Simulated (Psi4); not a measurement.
# Single-point calculation of CH₂NSn

System: CH₂NSn, multiplicity 2, SMILES N#[C][SnH2].
Method: HF/def2-SVPD, UHF, core potentials def2 (Psi4 1.11).

The geometry comes from this level: PBE0-D4/def2-TZVP.

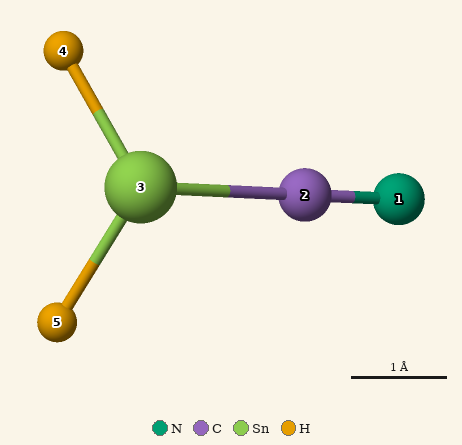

The input geometry (ball-and-stick view, seen at a tilt; atoms are numbered from 1 in the order of the input). Sticks mark near contacts.

### Input file (ch2nsn.py)
```python
import psi4

psi4.set_memory('1600 MB')
psi4.set_num_threads(1)
psi4.core.set_output_file('ch2nsn.out', False)

m = psi4.geometry("""
0 2
N      0.833800    -1.535700     1.665600
C      0.506000    -0.851500     0.796000
Sn     0.009600     0.331100    -0.886300
H     -1.648500     0.038200    -1.184000
H      0.349000     1.944400    -0.432600
units angstrom
symmetry c1
""")

psi4.set_options({
    'basis': 'def2-SVPD',
    'reference': 'uhf',
    'scf_type': 'df',
    'orbital_optimizer_package': 'ooo',
})

E = psi4.energy('hf')
print(f'hf energy: {E:.10f} Eh')
```

Machine: 1 thread of Intel Xeon @ 2.50GHz (Skylake/Cascade Lake), 16 GiB of memory available, shared host.

Command:
```bash
python ch2nsn.py
```

### What the program printed
```
=> Loading Basis Set <=

    Name: DEF2-SVPD
    Role: ORBITAL
    Keyword: BASIS

    !!!  WARNING: ECP capability is in beta. Please check occupations closely.  !!!

         ---------------------------------------------------------
                                   SCF
                              UHF Reference
                        1 Threads,   1525 MiB Core
         ---------------------------------------------------------

  ==> Geometry <==

    Molecular point group: c1
    Full point group: C1

    Geometry (in Angstrom), charge = 0, multiplicity = 2:

       Center              X                  Y                   Z               Mass
    ------------   -----------------  -----------------  -----------------  -----------------
         N            0.714890822491    -1.603136112050     2.172783488986    14.003074004430
         C            0.387090822491    -0.918936112050     1.303183488986    12.000000000000
         SN          -0.109309177509     0.263663887950    -0.379116511014   119.902201630000
         H           -1.767409177509    -0.029236112050    -0.676816511014     1.007825032230
         H            0.230090822491     1.876963887950     0.074583488986     1.007825032230

  Running in c1 symmetry.

  Rotational constants: A =      3.10841  B =      0.09820  C =      0.09661 [cm^-1]
  Rotational constants: A =  93187.79463  B =   2944.07152  C =   2896.33817 [MHz]
  Nuclear repulsion =   94.907877767547262

  Charge       = 0
  Multiplicity = 2
  Electrons    = 37
  Nalpha       = 19
  Nbeta        = 18

  ==> Algorithm <==

  SCF Algorithm Type is DF.
  DIIS enabled.
  MOM disabled.
  Fractional occupation disabled.
  Guess Type is SAD.
  Energy threshold   = 1.00e-06
  Density threshold  = 1.00e-06
  Integral threshold = 1.00e-12

  ==> Primary Basis <==

  Basis Set: DEF2-SVPD
    Blend: DEF2-SVPD
    Number of shells: 36
    Number of basis functions: 88
    Number of Cartesian functions: 95
    Spherical Harmonics?: true
    Max angular momentum: 2

  Core potential: DEF2-SVPD
    Number of shells: 4
    Number of ECP primitives: 18
    Number of ECP core electrons: 28
    Max angular momentum: 3

   => Loading Basis Set <=

    Name: (DEF2-SVPD AUX)
    Role: JKFIT
    Keyword: DF_BASIS_SCF

  ==> Integral Setup <==

  DFHelper Memory: AOs need 0.027 GiB; user supplied 1.118 GiB.
  SCF_SUBTYPE=INCORE selected. In-core MEM_DF algorithm will be used.
  Using in-core AOs.

  ==> MemDFJK: Density-Fitted J/K Matrices <==

    J tasked:                   Yes
    K tasked:                   Yes
    wK tasked:                   No
    Memory [MiB]:              1144
    Algorithm:                 Core
    Schwarz Cutoff:           1E-12
    Mask sparsity (%):       0.2841
    Fitting Condition:        1E-10

   => Auxiliary Basis Set <=

  Basis Set: (DEF2-SVPD AUX)
    Blend: DEF2-UNIVERSAL-JKFIT
    Number of shells: 108
    Number of basis functions: 406
    Number of Cartesian functions: 531
    Spherical Harmonics?: true
    Max angular momentum: 5

  Minimum eigenvalue in the overlap matrix is 3.6604157712E-04.
  Reciprocal condition number of the overlap matrix is 5.9405633454E-05.
    Using symmetric orthogonalization.

  ==> Pre-Iterations <==

  SCF Guess: Superposition of Atomic Densities via on-the-fly atomic UHF (no occupation information).

   -------------------------
    Irrep   Nso     Nmo
   -------------------------
     A         88      88
   -------------------------
    Total      88      88
   -------------------------

  ==> Iterations <==

                           Total Energy        Delta E     RMS |[F,P]|

   @DF-UHF iter SAD:  -304.65804841285149   -3.04658e+02   0.00000e+00
   @DF-UHF iter   1:  -306.64690711952971   -3.06647e+02   3.46277e-03 ADIIS+DIIS
   @DF-UHF iter   2:  -306.70280748083019   -5.59004e-02   1.18619e-03 ADIIS+DIIS
   @DF-UHF iter   3:  -306.70797847737879   -5.17100e-03   2.32854e-04 ADIIS+DIIS
   @DF-UHF iter   4:  -306.70882247451482   -8.43997e-04   8.26563e-05 DIIS
   @DF-UHF iter   5:  -306.70892589616051   -1.03422e-04   4.48362e-05 DIIS
   @DF-UHF iter   6:  -306.70895012515359   -2.42290e-05   3.05704e-05 DIIS
   @DF-UHF iter   7:  -306.70896573235348   -1.56072e-05   2.31653e-05 DIIS
   @DF-UHF iter   8:  -306.70897991396953   -1.41816e-05   2.06774e-05 DIIS
   @DF-UHF iter   9:  -306.70899765971046   -1.77457e-05   1.84113e-05 DIIS
   @DF-UHF iter  10:  -306.70901844009666   -2.07804e-05   1.60155e-05 DIIS
   @DF-UHF iter  11:  -306.70904004065756   -2.16006e-05   1.33035e-05 DIIS
   @DF-UHF iter  12:  -306.70906125826582   -2.12176e-05   9.84782e-06 DIIS
   @DF-UHF iter  13:  -306.70907371081501   -1.24525e-05   7.01099e-06 DIIS
   @DF-UHF iter  14:  -306.70907802427780   -4.31346e-06   5.30006e-06 DIIS
   @DF-UHF iter  15:  -306.70908063853165   -2.61425e-06   3.32523e-06 DIIS
   @DF-UHF iter  16:  -306.70908171152632   -1.07299e-06   1.62327e-06 DIIS
   @DF-UHF iter  17:  -306.70908187127395   -1.59748e-07   7.88768e-07 Converged
  Energy and wave function converged.

  ==> Post-Iterations <==

   @Spin Contamination Metric:   2.169901337E-02
   @S^2 Expected:                7.500000000E-01
   @S^2 Observed:                7.716990134E-01
   @S   Expected:                5.000000000E-01
   @S   Observed:                5.000000000E-01

    Orbital Energies [Eh]
    ---------------------

    Alpha Occupied:

       1A    -15.581314     2A    -11.257294     3A     -5.912194
       4A     -4.103481     5A     -4.099768     6A     -4.096483
       7A     -1.371775     8A     -1.366765     9A     -1.366553
      10A     -1.361948    11A     -1.361946    12A     -1.206680
      13A     -0.750171    14A     -0.597129    15A     -0.524160
      16A     -0.504454    17A     -0.489593    18A     -0.467600
      19A     -0.354913

    Alpha Virtual:

      20A      0.052107    21A      0.068461    22A      0.082416
      23A      0.103866    24A      0.126352    25A      0.129452
      26A      0.168161    27A      0.178561    28A      0.197518
      29A      0.207428    30A      0.210616    31A      0.217669
      32A      0.248952    33A      0.290356    34A      0.324566
      35A      0.333297    36A      0.339300    37A      0.347485
      38A      0.372550    39A      0.390590    40A      0.395989
      41A      0.415711    42A      0.446712    43A      0.475503
      44A      0.483122    45A      0.528929    46A      0.555801
      47A      0.562987    48A      0.623169    49A      0.624490
      50A      0.657332    51A      0.704422    52A      0.736530
      53A      0.736615    54A      0.759240    55A      0.786771
      56A      0.843924    57A      0.844067    58A      0.917263
      59A      0.953339    60A      1.005943    61A      1.092830
      62A      1.097651    63A      1.178269    64A      1.350645
      65A      1.422066    66A      1.496179    67A      1.520006
      68A      1.774038    69A      1.874171    70A      1.927572
      71A      1.967459    72A      1.976211    73A      2.060058
      74A      2.079554    75A      2.082070    76A      2.104433
      77A      2.105244    78A      2.247786    79A      2.775863
      80A      2.777166    81A      2.945282    82A      3.249591
      83A      3.253291    84A      3.875652    85A     15.420867
      86A     16.184235    87A     16.556806    88A     52.813076

    Beta Occupied:

       1A    -15.574217     2A    -11.261644     3A     -5.906692
       4A     -4.098875     5A     -4.096052     6A     -4.093281
       7A     -1.368445     8A     -1.363378     9A     -1.360426
      10A     -1.357861    11A     -1.357267    12A     -1.194510
      13A     -0.721708    14A     -0.580676    15A     -0.513327
      16A     -0.492241    17A     -0.469731    18A     -0.453141

    Beta Virtual:

      19A     -0.016139    20A      0.057864    21A      0.082643
      22A      0.105378    23A      0.117983    24A      0.138525
      25A      0.142536    26A      0.173506    27A      0.181344
      28A      0.207093    29A      0.209604    30A      0.219827
      31A      0.225551    32A      0.262339    33A      0.302271
      34A      0.328129    35A      0.338127    36A      0.350095
      37A      0.353792    38A      0.380482    39A      0.396734
      40A      0.400843    41A      0.428271    42A      0.469391
      43A      0.483968    44A      0.490185    45A      0.539318
      46A      0.564065    47A      0.565586    48A      0.641017
      49A      0.649026    50A      0.666526    51A      0.709313
      52A      0.745219    53A      0.748565    54A      0.773411
      55A      0.796187    56A      0.846752    57A      0.854851
      58A      0.911906    59A      0.949171    60A      1.010932
      61A      1.103483    62A      1.110197    63A      1.179053
      64A      1.353081    65A      1.424315    66A      1.514900
      67A      1.530219    68A      1.778420    69A      1.881942
      70A      1.935017    71A      1.974983    72A      1.982526
      73A      2.061390    74A      2.068198    75A      2.076305
      76A      2.104523    77A      2.105860    78A      2.255200
      79A      2.793504    80A      2.794698    81A      2.946339
      82A      3.257093    83A      3.257389    84A      3.880195
      85A     15.435545    86A     16.187098    87A     16.560054
      88A     52.815142

    Final Occupation by Irrep:
              A
    DOCC [    18 ]
    SOCC [     1 ]
    NA   [    19 ]
    NB   [    18 ]

  @DF-UHF Final Energy:  -306.70908187127333

   => Energetics <=

    Nuclear Repulsion Energy =             94.9078777675472622
    One-Electron Energy =                -690.1962252682769758
    Two-Electron Energy =                 288.5792656294564154
    Total Energy =                       -306.7090818712733267

  UHF NO Occupations:
  HONO-2 :   17  A 1.9981349
  HONO-1 :   18  A 1.9929763
  HONO-0 :   19  A 1.0000000
  LUNO+0 :   20  A 0.0070237
  LUNO+1 :   21  A 0.0018651
  LUNO+2 :   22  A 0.0010772
  LUNO+3 :   23  A 0.0004253

Computation Completed

Properties will be evaluated at   0.000000,   0.000000,   0.000000 [a0]

Properties computed using the SCF density matrix

 Multipole Moments:

 ------------------------------------------------------------------------------------
     Multipole            Electronic (a.u.)      Nuclear  (a.u.)        Total (a.u.)
 ------------------------------------------------------------------------------------

 L = 1.  Multiply by 2.5417464519 to convert [e a0] to [Debye]
 Dipole X            :         -6.7796519            6.3960812           -0.3835706
 Dipole Y            :         18.1450007          -17.1723876            0.9726131
 Dipole Z            :        -28.0705445           26.6182836           -1.4522609
 Magnitude           :                                                    1.7894593

 ------------------------------------------------------------------------------------

	total time  =          3 seconds =       0.05 minutes
```

### Standard output
```
hf energy: -306.7090818713 Eh
```

### Key numbers

- outcome: converged
- total energy: −306.709082 hartree
- basis functions: 88
- ⟨S²⟩: 0.772
- dipole moment: 4.55 D
- wall time: 5.1 s
- peak memory: 0.19 GiB
